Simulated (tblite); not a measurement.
# Geometry relaxation of C6H13BO2Si (part 1 of 2)

- system: C6H13BO2Si, SMILES CO[SiH2]CC(=C=O)B(C)C
- method: GFN2-xTB geometry optimisation, gas phase (tblite 0.8.0)

It belongs to a series of runs on one base structure; here: H on C replaced by BMe2.

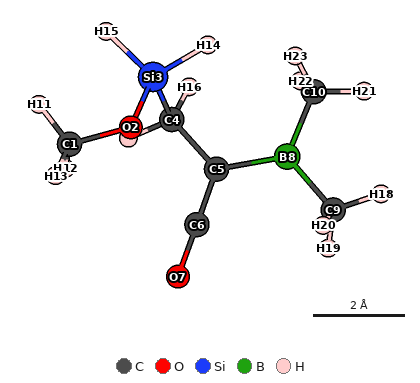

The starting structure (ball-and-stick view, seen at a tilt; atoms are numbered from 1 in the order of the input).

### Input file
```
{"job": {"kind": "relax", "xc": "GFN2-xTB", "basis": "xTB"}, "charge": 0, "multiplicity": 1}
C      3.500300    -0.355100    -0.025700
O      2.513300     0.635400    -0.282400
Si     1.501400     0.761800     1.120000
C      0.263000    -0.646000     1.143300
C     -0.494100    -0.737100    -0.138800
C     -0.078500    -1.553400    -1.080600
O      0.325300    -2.322000    -1.962700
B     -1.775200     0.149400    -0.410200
C     -2.484900     0.110900    -1.845400
C     -2.411200     1.043800     0.750800
H      4.138000    -0.077600     0.834700
H      3.027100    -1.356600     0.131600
H      4.141100    -0.427300    -0.907000
H      0.774400     2.042000     1.042600
H      2.285400     0.764500     2.356000
H     -0.434400    -0.518300     2.018100
H      0.830100    -1.589700     1.338900
H     -3.377500     0.775500    -1.863300
H     -2.816100    -0.918200    -2.070800
H     -1.765800     0.454700    -2.614600
H     -3.310000     1.589700     0.388100
H     -2.700800     0.401800     1.601000
H     -1.655500     1.798500     1.100500
```

The first line tells a small driver script what to run in tblite; the rest is the geometry in Å.

Hardware: 1 CPU thread, shared host.

Launched with:
```bash
OMP_NUM_THREADS=1 python <driver script> task.json out
```

### Log
```
step      E/eV     max force
  0    -831.28639    5.727
  1    -831.33084   12.332
  2    -831.79107    1.628
  3    -831.84961    0.772
  4    -831.90253    0.883
  5    -831.92157    0.675
  6    -831.94555    0.307
  7    -831.96353    0.427
  8    -831.98849    0.666
  9    -832.00643    0.472
 10    -832.02006    0.246
 11    -832.03021    0.255
 12    -832.04220    0.360
 13    -832.05616    0.337
 14    -832.06819    0.288
 15    -832.07552    0.191
 16    -832.08094    0.198
 17    -832.08637    0.195
 18    -832.09201    0.165
 19    -832.09673    0.157
 20    -832.09995    0.111
 21    -832.10244    0.132
 22    -832.10509    0.132
 23    -832.10806    0.124
 24    -832.11049    0.105
 25    -832.11209    0.095
 26    -832.11319    0.090
 27    -832.11403    0.063
 28    -832.11459    0.033
 29    -832.11488    0.033
 30    -832.11509    0.040
 31    -832.11539    0.044
 32    -832.11580    0.038
 33    -832.11621    0.034
 34    -832.11649    0.032
 35    -832.11665    0.030
 36    -832.11679    0.026
 37    -832.11692    0.022
 38    -832.11700    0.019
 39    -832.11705    0.019
 40    -832.11712    0.019
 41    -832.11722    0.023
 42    -832.11736    0.028
 43    -832.11752    0.023
 44    -832.11764    0.022
 45    -832.11776    0.024
 46    -832.11790    0.036
 47    -832.11809    0.042
 48    -832.11831    0.038
 49    -832.11854    0.040
 50    -832.11882    0.034
 51    -832.11917    0.051
 52    -832.11956    0.058
 53    -832.11994    0.056
 54    -832.12029    0.065
 55    -832.12069    0.060
 56    -832.12115    0.067
 57    -832.12163    0.064
 58    -832.12207    0.043
 59    -832.12248    0.049
 60    -832.12291    0.045
 61    -832.12330    0.056
 62    -832.12352    0.059
 63    -832.12384    0.044
 64    -832.12417    0.047
 65    -832.12468    0.047
 66    -832.12502    0.043
 67    -832.12529    0.036
 68    -832.12549    0.031
 69    -832.12574    0.046
 70    -832.12596    0.047
 71    -832.12615    0.029
 72    -832.12632    0.032
 73    -832.12651    0.031
 74    -832.12672    0.037
 75    -832.12689    0.027
 76    -832.12701    0.019
 77    -832.12710    0.019
 78    -832.12716    0.021
 79    -832.12723    0.022
 80    -832.12729    0.014
 81    -832.12734    0.015
 82    -832.12741    0.023
 83    -832.12748    0.020
 84    -832.12752    0.014
 85    -832.12755    0.014
 86    -832.12759    0.015
 87    -832.12766    0.023
 88    -832.12775    0.023
 89    -832.12783    0.016
 90    -832.12788    0.016
 91    -832.12792    0.014
 92    -832.12797    0.016
 93    -832.12800    0.012
 94    -832.12802    0.010
```

### Trajectory as extended XYZ (Å, eV, eV/Å), 21 of the 95 frames kept, from step=0 to step=94
```
23
Properties=species:S:1:pos:R:3:forces:R:3 step=0 energy=-831.28639
C     3.5003   -0.3551   -0.0257    0.0240  -0.2810  -0.4440
O     2.5133    0.6354   -0.2824   -0.7390  -0.4110   2.5140
Si    1.5014    0.7618    1.1200    0.6570   1.2330  -1.5060
C     0.2630   -0.6460    1.1433   -0.0530  -0.9430   1.4880
C    -0.4941   -0.7371   -0.1388   -0.7630  -0.1850  -1.1780
C    -0.0785   -1.5534   -1.0806    1.6600  -2.7770  -3.2280
O     0.3253   -2.3220   -1.9627   -1.9910   3.5470   4.0320
B    -1.7752    0.1494   -0.4102    0.2070  -0.3240  -0.1370
C    -2.4849    0.1109   -1.8454   -0.0500   0.2490   0.3500
C    -2.4112    1.0438    0.7508    0.3640   0.2910  -0.1730
H     4.1380   -0.0776    0.8347   -0.3540  -0.2380  -0.3160
H     3.0271   -1.3566    0.1316    0.4410   0.6940   0.0150
H     4.1411   -0.4273   -0.9070   -0.0780   0.0500  -0.0320
H     0.7744    2.0420    1.0426    0.3260  -0.2130  -0.2600
H     2.2854    0.7645    2.3560    0.1100  -0.0940  -0.0260
H    -0.4344   -0.5183    2.0181    0.5320  -0.1740  -0.9020
H     0.8301   -1.5897    1.3389   -0.5190   0.4380  -0.1330
H    -3.3775    0.7755   -1.8633    0.6390  -0.5200  -0.2120
H    -2.8161   -0.9182   -2.0708    0.2230   0.5770  -0.1700
H    -1.7658    0.4547   -2.6146   -0.5920  -0.3620   0.2620
H    -3.3100    1.5897    0.3881    0.6490  -0.3610   0.4400
H    -2.7008    0.4018    1.6010    0.1440   0.5190  -0.2700
H    -1.6555    1.7985    1.1005   -0.8380  -0.7140  -0.1140
23
Properties=species:S:1:pos:R:3:forces:R:3 step=5 energy=-831.92157
C     3.5050   -0.3597   -0.0382    0.0570  -0.0600  -0.0010
O     2.5002    0.6108   -0.1652    0.0000   0.1430   0.0120
Si    1.4940    0.7966    1.1018   -0.1200  -0.0200   0.2320
C     0.2659   -0.6571    1.1486   -0.0450  -0.1130   0.2620
C    -0.5213   -0.7394   -0.1494    0.0440  -0.1000  -0.1550
C    -0.0730   -1.5433   -1.0788   -0.2390   0.4500   0.4420
O     0.2908   -2.2713   -1.9066    0.0470  -0.1610  -0.2140
B    -1.7649    0.1312   -0.4139   -0.0120  -0.0240   0.0370
C    -2.4764    0.1128   -1.8220   -0.0280  -0.0270  -0.1030
C    -2.3891    1.0285    0.7297    0.0130   0.0600   0.0850
H     4.1249   -0.1018    0.8165    0.2550  -0.1240   0.0930
H     3.0544   -1.3348    0.1339    0.0880  -0.1990  -0.0260
H     4.1298   -0.4112   -0.9272   -0.1550   0.2000  -0.1530
H     0.7937    2.0529    1.0058    0.0600   0.2430  -0.3220
H     2.2853    0.7606    2.3399   -0.0100  -0.0020   0.0740
H    -0.4245   -0.5309    1.9814   -0.0560  -0.0430  -0.0730
H     0.8057   -1.5919    1.3365   -0.1030   0.0250  -0.0860
H    -3.3513    0.7547   -1.8763   -0.0210   0.0340   0.0280
H    -2.8029   -0.8880   -2.0872    0.0000  -0.1320  -0.0870
H    -1.7986    0.4329   -2.6077    0.0730  -0.0160  -0.1110
H    -3.2751    1.5715    0.4094    0.0000  -0.0270  -0.0810
H    -2.6886    0.4338    1.5882    0.0410  -0.0950   0.1080
H    -1.6888    1.7701    1.1045    0.1100  -0.0120   0.0390
23
Properties=species:S:1:pos:R:3:forces:R:3 step=9 energy=-832.00643
C     3.5154   -0.3646   -0.0337   -0.0130   0.0370   0.0210
O     2.5067    0.6173   -0.0944    0.0630  -0.1630   0.1220
Si    1.4601    0.8137    1.1452    0.1960   0.0640  -0.1360
C     0.2519   -0.6633    1.1719   -0.1090   0.1360  -0.0100
C    -0.5308   -0.7241   -0.1267   -0.0220   0.1100   0.0150
C    -0.0888   -1.5093   -1.0609    0.1510  -0.3340  -0.2980
O     0.2656   -2.2460   -1.8911   -0.0690   0.1300   0.0370
B    -1.7735    0.1249   -0.4122   -0.0400   0.0680  -0.0550
C    -2.4738    0.1002   -1.8368    0.0160  -0.0160   0.0010
C    -2.3786    1.0226    0.7421   -0.0360  -0.0120   0.0040
H     4.1812   -0.1522    0.8133    0.0160  -0.0390  -0.2270
H     3.0946   -1.3667    0.1209    0.0320   0.1640  -0.1380
H     4.0771   -0.3473   -0.9718   -0.0920   0.0430   0.1490
H     0.8284    2.1091    0.8979    0.1550  -0.2160  -0.0860
H     2.2792    0.7610    2.3615   -0.1380   0.0810   0.2020
H    -0.4595   -0.5505    1.9764   -0.1440  -0.0680   0.2680
H     0.7781   -1.6075    1.3208    0.0360   0.0310   0.0730
H    -3.3452    0.7521   -1.8775    0.0150  -0.0740  -0.0600
H    -2.7963   -0.9033   -2.1167   -0.0170   0.0330   0.0380
H    -1.7963    0.4177   -2.6300    0.0150   0.0100   0.0610
H    -3.2602    1.5584    0.4008   -0.0360   0.0520   0.0960
H    -2.6708    0.4267    1.6068   -0.0100  -0.0160  -0.0300
H    -1.6694    1.7579    1.1182    0.0290  -0.0210  -0.0460
23
Properties=species:S:1:pos:R:3:forces:R:3 step=14 energy=-832.06819
C     3.5306   -0.3658   -0.0392    0.0590  -0.0290  -0.1180
O     2.5262    0.5973   -0.0191   -0.0300   0.1090   0.0150
Si    1.4637    0.8136    1.1846   -0.1460  -0.0540   0.0590
C     0.2079   -0.6391    1.2034    0.0510  -0.0850   0.0280
C    -0.5297   -0.7077   -0.1265    0.0250  -0.1020   0.0500
C    -0.0921   -1.5104   -1.0564   -0.0420   0.1320   0.0780
O     0.2420   -2.2230   -1.9143   -0.0160   0.0300   0.0170
B    -1.7806    0.1317   -0.4223    0.0200  -0.0540   0.0310
C    -2.4694    0.0897   -1.8455   -0.0510   0.0220  -0.0500
C    -2.3782    1.0164    0.7439   -0.0220   0.0470   0.0110
H     4.2506   -0.1975    0.7615    0.0560   0.0380   0.0750
H     3.1235   -1.3689    0.0691   -0.0540  -0.1470  -0.0170
H     4.0315   -0.2842   -0.9956    0.1840  -0.0520  -0.2160
H     0.9057    2.0931    0.7768   -0.0060  -0.0460   0.0360
H     2.2133    0.7958    2.4468   -0.1410   0.0680   0.1310
H    -0.5087   -0.5866    2.0262    0.0650   0.0980  -0.1850
H     0.7543   -1.5779    1.3358    0.0320   0.0270   0.0780
H    -3.3437    0.7300   -1.9047   -0.0750   0.0650  -0.0250
H    -2.7942   -0.9102   -2.1264    0.0400  -0.0730   0.0370
H    -1.7859    0.4088   -2.6296    0.0560   0.0070  -0.0140
H    -3.2612    1.5686    0.4348   -0.0290   0.0330   0.0180
H    -2.6604    0.4168    1.6087    0.0020  -0.0430  -0.0260
H    -1.6498    1.7367    1.1117    0.0230   0.0090  -0.0130
23
Properties=species:S:1:pos:R:3:forces:R:3 step=19 energy=-832.09673
C     3.5496   -0.3726   -0.0673    0.0070   0.0020   0.0300
O     2.5445    0.5956    0.0181    0.0920  -0.0430  -0.0420
Si    1.4587    0.8024    1.2064    0.0790   0.0330  -0.0280
C     0.2060   -0.6442    1.2133    0.0100   0.0150  -0.0070
C    -0.5368   -0.7147   -0.1102   -0.0300   0.0260  -0.0270
C    -0.0953   -1.4959   -1.0526   -0.0410   0.0110   0.0150
O     0.2274   -2.2014   -1.9199    0.0300  -0.0120  -0.0570
B    -1.7882    0.1285   -0.4219   -0.0170   0.0330   0.0170
C    -2.4745    0.0893   -1.8536    0.0540  -0.0190   0.0710
C    -2.3819    1.0206    0.7444    0.0150  -0.0270  -0.0150
H     4.2783   -0.2118    0.7337    0.0210  -0.0790  -0.0790
H     3.1327   -1.3802    0.0321    0.0760   0.0530  -0.0640
H     4.0493   -0.2775   -1.0361   -0.1070   0.0030   0.1150
H     0.9290    2.0715    0.7432   -0.0750   0.0290   0.0450
H     2.1305    0.8327    2.5183   -0.1170   0.0170  -0.0300
H    -0.5235   -0.5706    2.0153    0.0250   0.0480   0.0340
H     0.7608   -1.5726    1.3708   -0.0620  -0.0590   0.0130
H    -3.3538    0.7292   -1.9255    0.0780  -0.0680  -0.0080
H    -2.7816   -0.9233   -2.1184    0.0060   0.0530  -0.0200
H    -1.7737    0.4053   -2.6273   -0.0540  -0.0220   0.0130
H    -3.2677    1.5825    0.4558    0.0410  -0.0200  -0.0140
H    -2.6562    0.4036    1.6002    0.0040   0.0360   0.0120
H    -1.6385    1.7305    1.1050   -0.0360  -0.0110   0.0240
23
Properties=species:S:1:pos:R:3:forces:R:3 step=24 energy=-832.11049
C     3.5659   -0.3793   -0.0762    0.0210  -0.0210  -0.0260
O     2.5742    0.5936    0.0471   -0.0020   0.0050   0.0840
Si    1.4620    0.8050    1.2080   -0.0490  -0.0370  -0.0270
C     0.2052   -0.6420    1.2182   -0.0240   0.0030  -0.0100
C    -0.5423   -0.7130   -0.1025    0.0320  -0.0080  -0.0070
C    -0.1075   -1.4869   -1.0531    0.0670  -0.0530  -0.0470
O     0.2204   -2.1794   -1.9302   -0.0210   0.0240   0.0060
B    -1.7905    0.1299   -0.4152    0.0200  -0.0190  -0.0190
C    -2.4648    0.0815   -1.8478   -0.0230  -0.0050  -0.0590
C    -2.3807    1.0192    0.7479    0.0000   0.0170   0.0320
H     4.3219   -0.2519    0.7018    0.0160  -0.0200   0.0140
H     3.1579   -1.3897   -0.0098   -0.0560  -0.0120   0.0350
H     4.0324   -0.2597   -1.0518    0.0600   0.0320  -0.0800
H     0.9261    2.0669    0.7262   -0.0360  -0.0040   0.0200
H     2.0414    0.8637    2.5590    0.0060   0.0110  -0.0310
H    -0.5242   -0.5450    2.0186    0.0220   0.0470   0.0300
H     0.7359   -1.5830    1.3923   -0.0300   0.0150  -0.0250
H    -3.3437    0.7136   -1.9377   -0.0430   0.0350   0.0510
H    -2.7709   -0.9266   -2.1212    0.0080  -0.0590   0.0240
H    -1.7726    0.3963   -2.6266    0.0730   0.0090   0.0010
H    -3.2620    1.5856    0.4614   -0.0220   0.0000  -0.0230
H    -2.6525    0.4036    1.6041   -0.0330   0.0060   0.0300
H    -1.6366    1.7246    1.1115    0.0130   0.0330   0.0260
23
Properties=species:S:1:pos:R:3:forces:R:3 step=28 energy=-832.11459
C     3.5730   -0.3834   -0.0819   -0.0010   0.0090   0.0000
O     2.5854    0.5939    0.0598    0.0310   0.0040   0.0040
Si    1.4572    0.8014    1.2034    0.0110   0.0180   0.0210
C     0.2028   -0.6416    1.2166   -0.0070  -0.0040   0.0040
C    -0.5396   -0.7150   -0.1047   -0.0130  -0.0090  -0.0080
C    -0.1030   -1.4885   -1.0556    0.0060   0.0170   0.0010
O     0.2197   -2.1756   -1.9382    0.0070  -0.0130  -0.0250
B    -1.7882    0.1287   -0.4150   -0.0100   0.0060   0.0080
C    -2.4635    0.0790   -1.8501    0.0080   0.0010   0.0300
C    -2.3799    1.0204    0.7515    0.0010  -0.0060  -0.0140
H     4.3334   -0.2660    0.6952   -0.0010  -0.0220  -0.0250
H     3.1554   -1.3915   -0.0153   -0.0090   0.0250  -0.0130
H     4.0365   -0.2540   -1.0616   -0.0100  -0.0040   0.0300
H     0.9130    2.0646    0.7329   -0.0120  -0.0180  -0.0160
H     2.0194    0.8727    2.5597    0.0280   0.0010  -0.0020
H    -0.5176   -0.5274    2.0226   -0.0310   0.0080  -0.0090
H     0.7237   -1.5857    1.3942    0.0050  -0.0090   0.0050
H    -3.3443    0.7125   -1.9324    0.0160  -0.0150   0.0000
H    -2.7667   -0.9332   -2.1178    0.0110   0.0150   0.0070
H    -1.7642    0.3948   -2.6244   -0.0130  -0.0080   0.0200
H    -3.2616    1.5849    0.4582    0.0120  -0.0070  -0.0050
H    -2.6577    0.4074    1.6090   -0.0110   0.0140  -0.0110
H    -1.6379    1.7285    1.1178   -0.0170  -0.0020  -0.0020
23
Properties=species:S:1:pos:R:3:forces:R:3 step=33 energy=-832.11621
C     3.5763   -0.3835   -0.0839    0.0000  -0.0060   0.0020
O     2.6000    0.6005    0.0781   -0.0060   0.0150   0.0080
Si    1.4574    0.8020    1.2092    0.0100  -0.0270  -0.0150
C     0.1985   -0.6410    1.2187    0.0170   0.0030  -0.0080
C    -0.5398   -0.7191   -0.1051    0.0220   0.0180   0.0040
C    -0.0995   -1.4850   -1.0607   -0.0080  -0.0190  -0.0010
O     0.2188   -2.1707   -1.9468    0.0030   0.0300   0.0160
B    -1.7877    0.1269   -0.4110    0.0080  -0.0090  -0.0010
C    -2.4608    0.0769   -1.8438   -0.0050  -0.0070  -0.0210
C    -2.3803    1.0203    0.7512   -0.0100   0.0080   0.0130
H     4.3482   -0.2858    0.6831   -0.0020  -0.0050   0.0280
H     3.1503   -1.3877   -0.0277   -0.0220  -0.0020  -0.0040
H     4.0332   -0.2466   -1.0641   -0.0020   0.0050  -0.0310
H     0.9068    2.0552    0.7203   -0.0060  -0.0020  -0.0030
H     2.0152    0.8807    2.5664    0.0120   0.0000   0.0090
H    -0.5285   -0.5185    2.0189    0.0140  -0.0150  -0.0230
H     0.7158   -1.5868    1.3998   -0.0060   0.0070   0.0290
H    -3.3419    0.7075   -1.9310   -0.0120   0.0070   0.0090
H    -2.7599   -0.9350   -2.1134   -0.0070  -0.0220   0.0070
H    -1.7614    0.3916   -2.6169    0.0160   0.0140  -0.0050
H    -3.2598    1.5843    0.4536   -0.0130   0.0110  -0.0210
H    -2.6643    0.4115    1.6089   -0.0090  -0.0110   0.0090
H    -1.6414    1.7293    1.1202    0.0070   0.0070   0.0010
23
Properties=species:S:1:pos:R:3:forces:R:3 step=38 energy=-832.11700
C     3.5762   -0.3833   -0.0844   -0.0080   0.0000  -0.0040
O     2.6056    0.6067    0.0794    0.0000   0.0040  -0.0040
Si    1.4608    0.8001    1.2090    0.0010   0.0110   0.0080
C     0.2019   -0.6415    1.2172    0.0030  -0.0010   0.0120
C    -0.5358   -0.7175   -0.1065    0.0050   0.0010   0.0050
C    -0.0989   -1.4858   -1.0615    0.0070   0.0160  -0.0010
O     0.2222   -2.1671   -1.9496    0.0020   0.0000  -0.0020
B    -1.7866    0.1259   -0.4091    0.0050   0.0030   0.0000
C    -2.4604    0.0754   -1.8424    0.0010  -0.0010   0.0040
C    -2.3827    1.0212    0.7514    0.0000  -0.0020  -0.0070
H     4.3469   -0.2926    0.6858   -0.0110  -0.0090  -0.0060
H     3.1407   -1.3837   -0.0306   -0.0040  -0.0030  -0.0070
H     4.0329   -0.2471   -1.0656    0.0010   0.0000   0.0060
H     0.8993    2.0493    0.7211    0.0080  -0.0030   0.0000
H     2.0239    0.8805    2.5648   -0.0020  -0.0040  -0.0010
H    -0.5290   -0.5169    2.0123    0.0040   0.0070   0.0170
H     0.7143   -1.5878    1.4072    0.0040  -0.0060  -0.0040
H    -3.3420    0.7062   -1.9272   -0.0010  -0.0070  -0.0020
H    -2.7589   -0.9378   -2.1097    0.0020   0.0030  -0.0080
H    -1.7595    0.3933   -2.6136   -0.0080  -0.0060  -0.0040
H    -3.2605    1.5849    0.4460    0.0010  -0.0010   0.0010
H    -2.6706    0.4134    1.6091   -0.0060   0.0070  -0.0060
H    -1.6446    1.7313    1.1211   -0.0060  -0.0050   0.0020
23
Properties=species:S:1:pos:R:3:forces:R:3 step=42 energy=-832.11736
C     3.5746   -0.3841   -0.0873   -0.0080  -0.0080   0.0040
O     2.6105    0.6104    0.0842   -0.0180   0.0000   0.0030
Si    1.4636    0.8012    1.2125   -0.0050  -0.0250  -0.0110
C     0.2040   -0.6413    1.2215   -0.0020   0.0040  -0.0050
C    -0.5315   -0.7146   -0.1045   -0.0030  -0.0070   0.0120
C    -0.0956   -1.4808   -1.0618    0.0140   0.0020   0.0010
O     0.2234   -2.1609   -1.9519   -0.0020   0.0170   0.0130
B    -1.7844    0.1260   -0.4086    0.0020  -0.0110   0.0010
C    -2.4593    0.0728   -1.8412   -0.0010  -0.0030  -0.0100
C    -2.3843    1.0208    0.7497   -0.0020   0.0070   0.0090
H     4.3458   -0.3041    0.6828    0.0080  -0.0010   0.0050
H     3.1344   -1.3825   -0.0389   -0.0160  -0.0060  -0.0140
H     4.0310   -0.2438   -1.0677    0.0070  -0.0010  -0.0040
H     0.9003    2.0452    0.7163    0.0000   0.0180   0.0060
H     2.0224    0.8815    2.5689    0.0080   0.0030   0.0120
H    -0.5282   -0.5139    2.0158    0.0130   0.0030  -0.0020
H     0.7128   -1.5898    1.4124    0.0010   0.0150  -0.0080
H    -3.3423    0.7013   -1.9265   -0.0060   0.0040   0.0050
H    -2.7571   -0.9397   -2.1110    0.0060  -0.0110   0.0040
H    -1.7604    0.3917   -2.6134    0.0040   0.0020  -0.0080
H    -3.2604    1.5856    0.4425   -0.0070   0.0050  -0.0130
H    -2.6767    0.4160    1.6075   -0.0050  -0.0170  -0.0010
H    -1.6474    1.7299    1.1226    0.0100   0.0090   0.0020
```

Cost: the GFN2-xTB geometry optimisation behind this (23 atoms in its input) took 1.6 s of wall time on one thread of Arm Neoverse N1, with a peak memory of 0.18 GiB. The machine was shared, so the time is rough.
